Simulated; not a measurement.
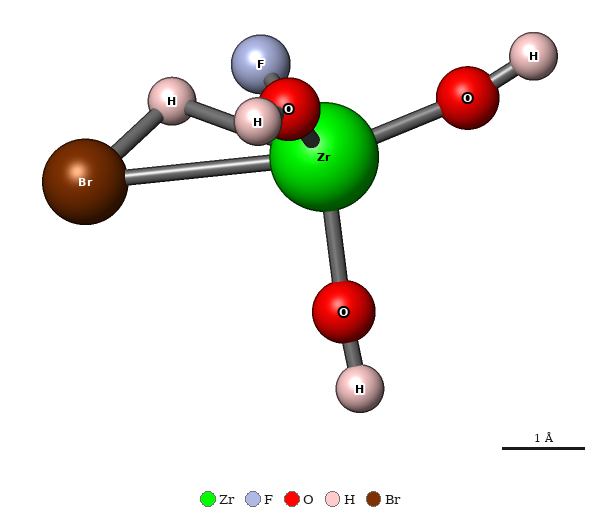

*The structure as given in the input (ball-and-stick view, seen at a tilt). Sticks mark near contacts.*

**Molecular dynamics, with input and output: ZrH₄BrO₃F (part 1 of 3)**

System: ZrH₄BrO₃F.
Method: RKS revPBE/def2-SVP.

It belongs to a series of runs on one base structure; here: dynamics from the highest image of the converged band.

**The input**
```yaml
crystal:
  periodic: [false, false, false]
  atoms:
    - { symbol: Zr, position_ang: [0.047068, 0.018636, 0.130442] }
    - { symbol: F, position_ang: [0.117151, 0.105754, 2.2896] }
    - { symbol: O, position_ang: [1.613291, -0.357801, -0.914197] }
    - { symbol: H, position_ang: [2.371563, -0.617696, -1.453227] }
    - { symbol: O, position_ang: [-1.185503, 1.186275, -0.789352] }
    - { symbol: H, position_ang: [-1.379107, 1.884852, -1.431408] }
    - { symbol: O, position_ang: [-0.894454, -1.664077, 0.205285] }
    - { symbol: H, position_ang: [-1.606292, -2.314693, 0.133362] }
    - { symbol: Br, position_ang: [1.409058, 2.406443, 1.371548] }
    - { symbol: H, position_ang: [0.700025, 1.149508, 2.234443] }
basis:
  gaussian: { orbitals: def2-SVP }
hamiltonian:
  xc: revpbe
md:
  timestep: 0.5
  n_steps: 200
  ensemble: nve
  temperature: 100.0
  initial_velocities: maxwell_boltzmann
  seed: 10610
```

Run on 4 threads of Intel Xeon @ 2.50GHz (Skylake/Cascade Lake), 16 GiB of memory available, shared host.

Command:
```bash
dft run input.yaml --threads 4 --pin off --max-ram 5120MiB --backend cpu --events-out ev --progress --plain --runs-dir out
```

**The program's output**
```
Engine: dft, x86_64-unknown-linux-gnu
Functional definition: revPBE
  parameter kappa = 1.245
  parameter beta = 0.06672455060314922
  exchange = pbe_x(kappa = kappa, mu = beta*pi^2/3)
  correlation = pbe_c(beta = beta)
1432 factors; their error is unknown
mean field evaluation 1: about -80215.7963 eV, gradient 1.0e2 eV
mean field evaluation 2: about -79940.4941 eV, gradient 3.4e2 eV
mean field evaluation 4: about -80232.3476 eV, gradient 3.1e1 eV
mean field evaluation 8: about -80234.3064 eV, gradient 7.2e-1 eV
mean field evaluation 16: about -80234.2261 eV, gradient 8.6e-4 eV
mean field -80234.22605790 eV, -2948.5534229161 hartree, gradient 4.5e-5 eV, S^2 0.000000; 0 other end points of the search recorded, 0 dependent functions left out
the calculation of the forces begins
reference -80234.22616657 eV, -2948.5534269095 hartree; 42, 42 occupied and 97, 97 virtual orbitals, 1432 factors
md step     0: t =     0.00 fs  T =   100.0 K  F+E_penalty+E_count = -80234.22605790 eV  E_kin = 0.103408 eV  conserved = -80234.12264990 eV  (30 SCF iters)
these checks for a lower state are left out or cut short: starts, cluster_reference, orbital_swaps, neighbouring_geometries, increment
1432 factors; their error is unknown
mean field -80234.22472959 eV, -2948.5533741017 hartree, gradient 2.0e-5 eV, S^2 0.000000; 0 other end points of the search recorded, 0 dependent functions left out
the calculation of the forces begins
reference -80234.22483826 eV, -2948.5533780950 hartree; 42, 42 occupied and 97, 97 virtual orbitals, 1432 factors
md step     1: t =     0.50 fs  T =    98.7 K  F+E_penalty+E_count = -80234.22472959 eV  E_kin = 0.102106 eV  conserved = -80234.12262373 eV  (31 SCF iters)
[... from here on the SCF iterations and repeated set-up lines of each step are left out, up to the last step ...]
md step     2: t =     1.00 fs  T =    95.6 K  F+E_penalty+E_count = -80234.22144114 eV  E_kin = 0.098894 eV  conserved = -80234.12254672 eV  (31 SCF iters)
md step     3: t =     1.50 fs  T =    91.8 K  F+E_penalty+E_count = -80234.21740300 eV  E_kin = 0.094945 eV  conserved = -80234.12245756 eV  (31 SCF iters)
md step     4: t =     2.00 fs  T =    88.6 K  F+E_penalty+E_count = -80234.21399796 eV  E_kin = 0.091592 eV  conserved = -80234.12240557 eV  (30 SCF iters)
md step     5: t =     2.50 fs  T =    86.7 K  F+E_penalty+E_count = -80234.21203189 eV  E_kin = 0.089613 eV  conserved = -80234.12241914 eV  (30 SCF iters)
md step     6: t =     3.00 fs  T =    85.9 K  F+E_penalty+E_count = -80234.21130251 eV  E_kin = 0.088815 eV  conserved = -80234.12248712 eV  (30 SCF iters)
md step     7: t =     3.50 fs  T =    85.3 K  F+E_penalty+E_count = -80234.21076498 eV  E_kin = 0.088198 eV  conserved = -80234.12256736 eV  (30 SCF iters)
md step     8: t =     4.00 fs  T =    83.7 K  F+E_penalty+E_count = -80234.20917720 eV  E_kin = 0.086564 eV  conserved = -80234.12261317 eV  (29 SCF iters)
md step     9: t =     4.50 fs  T =    80.5 K  F+E_penalty+E_count = -80234.20581555 eV  E_kin = 0.083215 eV  conserved = -80234.12260036 eV  (31 SCF iters)
md step    10: t =     5.00 fs  T =    75.7 K  F+E_penalty+E_count = -80234.20085686 eV  E_kin = 0.078320 eV  conserved = -80234.12253642 eV  (30 SCF iters)
md step    11: t =     5.50 fs  T =    70.4 K  F+E_penalty+E_count = -80234.19527720 eV  E_kin = 0.072826 eV  conserved = -80234.12245167 eV  (30 SCF iters)
md step    12: t =     6.00 fs  T =    65.8 K  F+E_penalty+E_count = -80234.19038623 eV  E_kin = 0.068003 eV  conserved = -80234.12238316 eV  (30 SCF iters)
md step    13: t =     6.50 fs  T =    62.8 K  F+E_penalty+E_count = -80234.18724861 eV  E_kin = 0.064890 eV  conserved = -80234.12235895 eV  (30 SCF iters)
md step    14: t =     7.00 fs  T =    61.7 K  F+E_penalty+E_count = -80234.18624154 eV  E_kin = 0.063854 eV  conserved = -80234.12238797 eV  (31 SCF iters)
md step    15: t =     7.50 fs  T =    62.3 K  F+E_penalty+E_count = -80234.18691391 eV  E_kin = 0.064457 eV  conserved = -80234.12245691 eV  (29 SCF iters)
md step    16: t =     8.00 fs  T =    63.5 K  F+E_penalty+E_count = -80234.18819751 eV  E_kin = 0.065663 eV  conserved = -80234.12253463 eV  (31 SCF iters)
md step    17: t =     8.50 fs  T =    64.1 K  F+E_penalty+E_count = -80234.18889681 eV  E_kin = 0.066313 eV  conserved = -80234.12258400 eV  (31 SCF iters)
md step    18: t =     9.00 fs  T =    63.5 K  F+E_penalty+E_count = -80234.18826671 eV  E_kin = 0.065688 eV  conserved = -80234.12257867 eV  (31 SCF iters)
md step    19: t =     9.50 fs  T =    61.8 K  F+E_penalty+E_count = -80234.18641235 eV  E_kin = 0.063894 eV  conserved = -80234.12251885 eV  (32 SCF iters)
md step    20: t =    10.00 fs  T =    59.8 K  F+E_penalty+E_count = -80234.18427324 eV  E_kin = 0.061837 eV  conserved = -80234.12243588 eV  (31 SCF iters)
md step    21: t =    10.50 fs  T =    58.8 K  F+E_penalty+E_count = -80234.18313274 eV  E_kin = 0.060755 eV  conserved = -80234.12237798 eV  (31 SCF iters)
md step    22: t =    11.00 fs  T =    59.5 K  F+E_penalty+E_count = -80234.18388038 eV  E_kin = 0.061499 eV  conserved = -80234.12238130 eV  (31 SCF iters)
md step    23: t =    11.50 fs  T =    61.9 K  F+E_penalty+E_count = -80234.18646114 eV  E_kin = 0.064015 eV  conserved = -80234.12244644 eV  (31 SCF iters)
md step    24: t =    12.00 fs  T =    65.1 K  F+E_penalty+E_count = -80234.18986709 eV  E_kin = 0.067329 eV  conserved = -80234.12253803 eV  (31 SCF iters)
md step    25: t =    12.50 fs  T =    67.8 K  F+E_penalty+E_count = -80234.19267659 eV  E_kin = 0.070069 eV  conserved = -80234.12260731 eV  (32 SCF iters)
md step    26: t =    13.00 fs  T =    68.8 K  F+E_penalty+E_count = -80234.19379552 eV  E_kin = 0.071173 eV  conserved = -80234.12262204 eV  (32 SCF iters)
md step    27: t =    13.50 fs  T =    68.1 K  F+E_penalty+E_count = -80234.19296471 eV  E_kin = 0.070384 eV  conserved = -80234.12258028 eV  (31 SCF iters)
md step    28: t =    14.00 fs  T =    66.0 K  F+E_penalty+E_count = -80234.19080448 eV  E_kin = 0.068298 eV  conserved = -80234.12250642 eV  (31 SCF iters)
md step    29: t =    14.50 fs  T =    63.8 K  F+E_penalty+E_count = -80234.18844472 eV  E_kin = 0.066008 eV  conserved = -80234.12243649 eV  (31 SCF iters)
md step    30: t =    15.00 fs  T =    62.4 K  F+E_penalty+E_count = -80234.18696527 eV  E_kin = 0.064564 eV  conserved = -80234.12240176 eV  (31 SCF iters)
md step    31: t =    15.50 fs  T =    62.4 K  F+E_penalty+E_count = -80234.18690354 eV  E_kin = 0.064486 eV  conserved = -80234.12241709 eV  (31 SCF iters)
md step    32: t =    16.00 fs  T =    63.4 K  F+E_penalty+E_count = -80234.18801917 eV  E_kin = 0.065543 eV  conserved = -80234.12247590 eV  (31 SCF iters)
md step    33: t =    16.50 fs  T =    64.6 K  F+E_penalty+E_count = -80234.18939932 eV  E_kin = 0.066847 eV  conserved = -80234.12255215 eV  (31 SCF iters)
md step    34: t =    17.00 fs  T =    65.0 K  F+E_penalty+E_count = -80234.18986962 eV  E_kin = 0.067260 eV  conserved = -80234.12260994 eV  (31 SCF iters)
md step    35: t =    17.50 fs  T =    63.8 K  F+E_penalty+E_count = -80234.18855581 eV  E_kin = 0.065938 eV  conserved = -80234.12261744 eV  (31 SCF iters)
md step    36: t =    18.00 fs  T =    60.7 K  F+E_penalty+E_count = -80234.18535994 eV  E_kin = 0.062793 eV  conserved = -80234.12256723 eV  (31 SCF iters)
md step    37: t =    18.50 fs  T =    56.7 K  F+E_penalty+E_count = -80234.18108231 eV  E_kin = 0.058602 eV  conserved = -80234.12248042 eV  (31 SCF iters)
md step    38: t =    19.00 fs  T =    52.9 K  F+E_penalty+E_count = -80234.17707743 eV  E_kin = 0.054676 eV  conserved = -80234.12240188 eV  (31 SCF iters)
md step    39: t =    19.50 fs  T =    50.5 K  F+E_penalty+E_count = -80234.17456185 eV  E_kin = 0.052187 eV  conserved = -80234.12237470 eV  (31 SCF iters)
md step    40: t =    20.00 fs  T =    49.8 K  F+E_penalty+E_count = -80234.17395838 eV  E_kin = 0.051546 eV  conserved = -80234.12241278 eV  (32 SCF iters)
md step    41: t =    20.50 fs  T =    50.5 K  F+E_penalty+E_count = -80234.17468519 eV  E_kin = 0.052194 eV  conserved = -80234.12249166 eV  (31 SCF iters)
md step    42: t =    21.00 fs  T =    51.2 K  F+E_penalty+E_count = -80234.17552597 eV  E_kin = 0.052961 eV  conserved = -80234.12256505 eV  (31 SCF iters)
md step    43: t =    21.50 fs  T =    51.0 K  F+E_penalty+E_count = -80234.17533592 eV  E_kin = 0.052742 eV  conserved = -80234.12259364 eV  (31 SCF iters)
md step    44: t =    22.00 fs  T =    49.4 K  F+E_penalty+E_count = -80234.17365161 eV  E_kin = 0.051086 eV  conserved = -80234.12256525 eV  (31 SCF iters)
md step    45: t =    22.50 fs  T =    46.8 K  F+E_penalty+E_count = -80234.17089159 eV  E_kin = 0.048395 eV  conserved = -80234.12249691 eV  (31 SCF iters)
md step    46: t =    23.00 fs  T =    44.2 K  F+E_penalty+E_count = -80234.16810661 eV  E_kin = 0.045685 eV  conserved = -80234.12242150 eV  (31 SCF iters)
md step    47: t =    23.50 fs  T =    42.6 K  F+E_penalty+E_count = -80234.16646395 eV  E_kin = 0.044091 eV  conserved = -80234.12237316 eV  (31 SCF iters)
md step    48: t =    24.00 fs  T =    42.9 K  F+E_penalty+E_count = -80234.16671462 eV  E_kin = 0.044342 eV  conserved = -80234.12237283 eV  (31 SCF iters)
md step    49: t =    24.50 fs  T =    44.9 K  F+E_penalty+E_count = -80234.16886250 eV  E_kin = 0.046441 eV  conserved = -80234.12242124 eV  (31 SCF iters)
md step    50: t =    25.00 fs  T =    48.0 K  F+E_penalty+E_count = -80234.17215275 eV  E_kin = 0.049654 eV  conserved = -80234.12249853 eV  (31 SCF iters)
md step    51: t =    25.50 fs  T =    51.1 K  F+E_penalty+E_count = -80234.17538563 eV  E_kin = 0.052815 eV  conserved = -80234.12257104 eV  (31 SCF iters)
md step    52: t =    26.00 fs  T =    53.0 K  F+E_penalty+E_count = -80234.17744484 eV  E_kin = 0.054840 eV  conserved = -80234.12260454 eV  (31 SCF iters)
md step    53: t =    26.50 fs  T =    53.4 K  F+E_penalty+E_count = -80234.17782720 eV  E_kin = 0.055246 eV  conserved = -80234.12258079 eV  (31 SCF iters)
md step    54: t =    27.00 fs  T =    52.6 K  F+E_penalty+E_count = -80234.17691551 eV  E_kin = 0.054405 eV  conserved = -80234.12251017 eV  (31 SCF iters)
md step    55: t =    27.50 fs  T =    51.6 K  F+E_penalty+E_count = -80234.17580690 eV  E_kin = 0.053376 eV  conserved = -80234.12243070 eV  (31 SCF iters)
md step    56: t =    28.00 fs  T =    51.6 K  F+E_penalty+E_count = -80234.17572416 eV  E_kin = 0.053335 eV  conserved = -80234.12238915 eV  (30 SCF iters)
md step    57: t =    28.50 fs  T =    53.1 K  F+E_penalty+E_count = -80234.17730706 eV  E_kin = 0.054896 eV  conserved = -80234.12241105 eV  (30 SCF iters)
md step    58: t =    29.00 fs  T =    55.8 K  F+E_penalty+E_count = -80234.18021687 eV  E_kin = 0.057731 eV  conserved = -80234.12248556 eV  (30 SCF iters)
md step    59: t =    29.50 fs  T =    58.7 K  F+E_penalty+E_count = -80234.18330547 eV  E_kin = 0.060734 eV  conserved = -80234.12257138 eV  (30 SCF iters)
md step    60: t =    30.00 fs  T =    60.6 K  F+E_penalty+E_count = -80234.18524295 eV  E_kin = 0.062619 eV  conserved = -80234.12262384 eV  (30 SCF iters)
md step    61: t =    30.50 fs  T =    60.5 K  F+E_penalty+E_count = -80234.18520535 eV  E_kin = 0.062586 eV  conserved = -80234.12261974 eV  (32 SCF iters)
md step    62: t =    31.00 fs  T =    58.7 K  F+E_penalty+E_count = -80234.18324204 eV  E_kin = 0.060676 eV  conserved = -80234.12256594 eV  (30 SCF iters)
md step    63: t =    31.50 fs  T =    55.8 K  F+E_penalty+E_count = -80234.18018179 eV  E_kin = 0.057691 eV  conserved = -80234.12249078 eV  (30 SCF iters)
md step    64: t =    32.00 fs  T =    53.0 K  F+E_penalty+E_count = -80234.17719436 eV  E_kin = 0.054765 eV  conserved = -80234.12242947 eV  (30 SCF iters)
md step    65: t =    32.50 fs  T =    51.1 K  F+E_penalty+E_count = -80234.17524444 eV  E_kin = 0.052837 eV  conserved = -80234.12240765 eV  (31 SCF iters)
md step    66: t =    33.00 fs  T =    50.5 K  F+E_penalty+E_count = -80234.17467952 eV  E_kin = 0.052245 eV  conserved = -80234.12243428 eV  (30 SCF iters)
md step    67: t =    33.50 fs  T =    50.9 K  F+E_penalty+E_count = -80234.17509680 eV  E_kin = 0.052600 eV  conserved = -80234.12249631 eV  (31 SCF iters)
md step    68: t =    34.00 fs  T =    51.2 K  F+E_penalty+E_count = -80234.17554463 eV  E_kin = 0.052981 eV  conserved = -80234.12256404 eV  (30 SCF iters)
md step    69: t =    34.50 fs  T =    50.7 K  F+E_penalty+E_count = -80234.17498580 eV  E_kin = 0.052383 eV  conserved = -80234.12260300 eV  (31 SCF iters)
md step    70: t =    35.00 fs  T =    48.6 K  F+E_penalty+E_count = -80234.17284209 eV  E_kin = 0.050254 eV  conserved = -80234.12258786 eV  (32 SCF iters)
md step    71: t =    35.50 fs  T =    45.3 K  F+E_penalty+E_count = -80234.16937624 eV  E_kin = 0.046858 eV  conserved = -80234.12251857 eV  (32 SCF iters)
md step    72: t =    36.00 fs  T =    41.8 K  F+E_penalty+E_count = -80234.16567985 eV  E_kin = 0.043255 eV  conserved = -80234.12242509 eV  (32 SCF iters)
md step    73: t =    36.50 fs  T =    39.5 K  F+E_penalty+E_count = -80234.16320496 eV  E_kin = 0.040851 eV  conserved = -80234.12235443 eV  (32 SCF iters)
md step    74: t =    37.00 fs  T =    39.4 K  F+E_penalty+E_count = -80234.16304337 eV  E_kin = 0.040700 eV  conserved = -80234.12234360 eV  (32 SCF iters)
md step    75: t =    37.50 fs  T =    41.6 K  F+E_penalty+E_count = -80234.16536332 eV  E_kin = 0.042967 eV  conserved = -80234.12239660 eV  (32 SCF iters)
md step    76: t =    38.00 fs  T =    45.3 K  F+E_penalty+E_count = -80234.16935392 eV  E_kin = 0.046873 eV  conserved = -80234.12248119 eV  (31 SCF iters)
md step    77: t =    38.50 fs  T =    49.5 K  F+E_penalty+E_count = -80234.17371070 eV  E_kin = 0.051160 eV  conserved = -80234.12255117 eV  (32 SCF iters)
md step    78: t =    39.00 fs  T =    53.0 K  F+E_penalty+E_count = -80234.17734140 eV  E_kin = 0.054767 eV  conserved = -80234.12257396 eV  (32 SCF iters)
md step    79: t =    39.50 fs  T =    55.4 K  F+E_penalty+E_count = -80234.17987486 eV  E_kin = 0.057329 eV  conserved = -80234.12254541 eV  (32 SCF iters)
md step    80: t =    40.00 fs  T =    57.3 K  F+E_penalty+E_count = -80234.18173677 eV  E_kin = 0.059250 eV  conserved = -80234.12248711 eV  (32 SCF iters)
md step    81: t =    40.50 fs  T =    59.4 K  F+E_penalty+E_count = -80234.18382459 eV  E_kin = 0.061393 eV  conserved = -80234.12243171 eV  (32 SCF iters)
md step    82: t =    41.00 fs  T =    62.5 K  F+E_penalty+E_count = -80234.18699491 eV  E_kin = 0.064586 eV  conserved = -80234.12240859 eV  (33 SCF iters)
md step    83: t =    41.50 fs  T =    66.9 K  F+E_penalty+E_count = -80234.19160276 eV  E_kin = 0.069171 eV  conserved = -80234.12243160 eV  (32 SCF iters)
md step    84: t =    42.00 fs  T =    72.3 K  F+E_penalty+E_count = -80234.19727911 eV  E_kin = 0.074784 eV  conserved = -80234.12249521 eV  (32 SCF iters)
md step    85: t =    42.50 fs  T =    77.8 K  F+E_penalty+E_count = -80234.20302433 eV  E_kin = 0.080450 eV  conserved = -80234.12257478 eV  (31 SCF iters)
md step    86: t =    43.00 fs  T =    82.2 K  F+E_penalty+E_count = -80234.20759485 eV  E_kin = 0.084959 eV  conserved = -80234.12263623 eV  (32 SCF iters)
md step    87: t =    43.50 fs  T =    84.5 K  F+E_penalty+E_count = -80234.21004032 eV  E_kin = 0.087390 eV  conserved = -80234.12265013 eV  (32 SCF iters)
md step    88: t =    44.00 fs  T =    84.7 K  F+E_penalty+E_count = -80234.21016395 eV  E_kin = 0.087559 eV  conserved = -80234.12260514 eV  (31 SCF iters)
```

Cost: the revPBE/def2-SVP dynamics run behind this (10 atoms in its input) needed 8.1 min (wall time) on 4 threads of Intel Xeon Platinum 8259CL (Skylake/Cascade Lake). The machine was shared, so the time is rough. The program was a development build.
